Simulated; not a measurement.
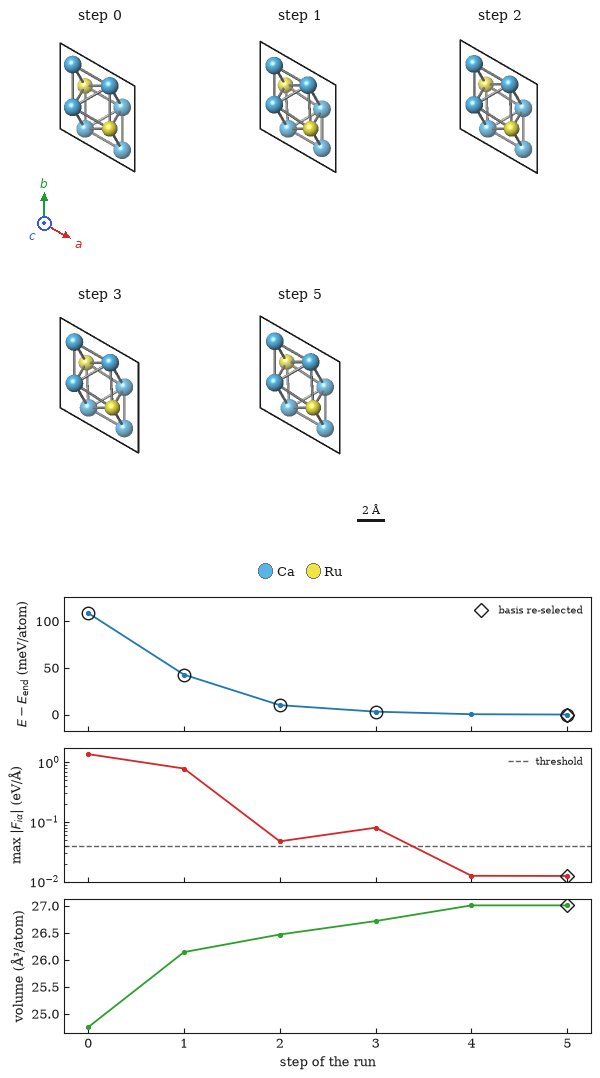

Frames of a relaxation of crystalline Ca3Ru (built on the Ni3Sn (D0_19)_194 type) (coarse preliminary run), marked on the history of the run. The picture is a ball-and-stick view of the cell of the calculation, seen along the c axis.

Case: Ni3Sn (D0_19) type (P6_3/mmc, No. 194).

Method: DFT PBE, scalar-relativistic, plane waves, PAW. Set-up: plane-wave cutoff 420 eV; k-point mesh 3 × 3 × 4; occupations gaussian; smearing width 0.1 eV; no spin polarisation; cell and atoms relaxed; force threshold 0.04 eV/Å; at most 70 steps.

Q: Describe the path.

A: The largest moves relative to the cell, 0.19 Å, are those of Ca atoms. Ru stays in place. Cell: a = b 6.580 → 7.034 Å (+6.9 %), c 5.281 → 5.043 Å (−4.5 %). Volume +9.1 %. Some distances before and after: Ca–Ca 3.297 → 3.858 Å, Ca–Ru 3.290 → 3.522 Å, Ca–Ru 3.251 → 3.118 Å, Ca–Ca 3.255 → 3.365 Å. The space group stays P6_3/mmc (No. 194). After 4 accepted moves (5 points after the start) the energy has fallen by 109 meV per atom. The largest force component goes from 1.4 to 0.012 eV/Å. The pressure goes from 3.16 to 0.04 GPa. The SCF was repeated once at an unchanged geometry on a basis and grid sized afresh for the cell, which shifted the energy by 0.3 meV per atom at most. The run took 63 s on 1 thread of Arm Neoverse N1 (shared host), peak memory 0.46 GiB. From step 0 to 1: Ca atoms move most (0.20 Å), volume +5.6 %, energy −66.1 meV per atom. From step 1 to 2: Ca atoms move most (0.06 Å), volume +1.2 %, energy −32.7 meV per atom. From step 2 to 3: volume +0.9 %, energy −7.0 meV per atom. From step 3 to 5: Ca atoms move most (0.03 Å), volume +1.1 %, energy −3.1 meV per atom.

```csv
step,"E − E(0), meV/atom","largest force component, eV/Å","pressure, GPa","volume, Å³/atom",note
0,0.00,1.3717,3.16,24.753,
1,-66.15,0.7861,1.13,26.143,
2,-98.88,0.0473,0.43,26.469,
3,-105.87,0.0800,0.19,26.718,
4,-108.62,0.0125,0.01,27.008,
5,-108.95,0.0124,0.04,27.008,"same geometry, new basis"
```
